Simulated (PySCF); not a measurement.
RaH$_{4}$S$_{2}$ (charge +2): single-point calculation

- system: RaH$_{4}$S$_{2}$, charge +2
- method: RKS B3LYP, Ra CRENBL with ECP78, S def2-SVP, H def2-SVP; non-relativistic Hamiltonian with a scalar-relativistic core potential; density fitting (PySCF 2.14.0)

It belongs to a series of runs on one base structure; here: finer grid at the relaxed geometry.

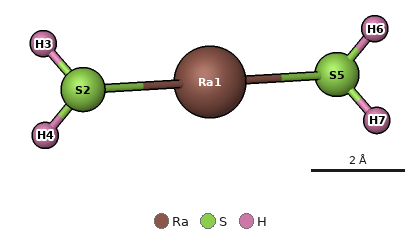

*The input geometry (ball-and-stick view, seen at a tilt; atoms are numbered from 1 in the order of the input). Sticks mark near contacts.*

### Input
```python
mol = gto.M(atom='''
Ra     0.00000     0.00000    -0.00000
S     -0.00000    -0.01727     3.40196
H      0.99667     0.77541     3.87005
H     -0.99667     0.77541     3.87005
S      0.00000     0.01727    -3.40196
H      0.99667    -0.77541    -3.87005
H     -0.99667    -0.77541    -3.87005''',
    basis={'Ra': 'CRENBL', 'S': 'def2-SVP', 'H': 'def2-SVP'},
    ecp={'Ra': 'CRENBL'},
    charge=2, spin=0)
mf = dft.RKS(mol, xc='B3LYP')
mf.grids.atom_grid = (75, 302)  # f atoms: at least (60, 302), unpruned
mf = mf.density_fit()  # Ra AutoAux, S def2-universal-JKFIT, H def2-universal-JKFIT
mf.conv_tol = 1e-09; mf.max_cycle = 55
mf.kernel(dm0)
```

The script is an equivalent of the set-up of the self-consistent field. The run itself was carried out by a driver, which started from the orbitals of the step before it where there was one and computed the further properties.

Run as:
```bash
OMP_NUM_THREADS=2 python <driver script>
```

### What the program printed
```
init E= -822.160468973098
  HOMO = -0.564493577767117  LUMO = -0.379753669359028  gap/eV = 5.02703
cycle= 1 E= -822.160468981414  delta_E= -8.32e-09  |g|= 2.21e-05  |ddm|= 0.000615
  HOMO = -0.56448896352732  LUMO = -0.379753954770595  gap/eV = 5.02690
cycle= 2 E= -822.160468981486  delta_E= -7.17e-11  |g|= 1.69e-05  |ddm|= 0.000159
  HOMO = -0.564493653549651  LUMO = -0.379752714103546  gap/eV = 5.02706
Extra cycle  E= -822.160468981497  delta_E= -1.16e-11  |g|= 1.61e-05  |ddm|= 0.000162
converged SCF energy = -822.160468981497
```

### Results in brief

| quantity | value |
| --- | --- |
| outcome | converged |
| total energy | −822.160469 hartree |
| HOMO | −15.36 eV |
| LUMO | −10.33 eV |
| largest force (length of the vector) | 0.004 eV/Å |
| hardware | 2 threads of Intel Xeon @ 2.50GHz (Skylake/Cascade Lake), 16 GiB of memory available, shared host |
| wall time | 12 s (CPU time 23 s) |
| peak memory | 1 GiB |
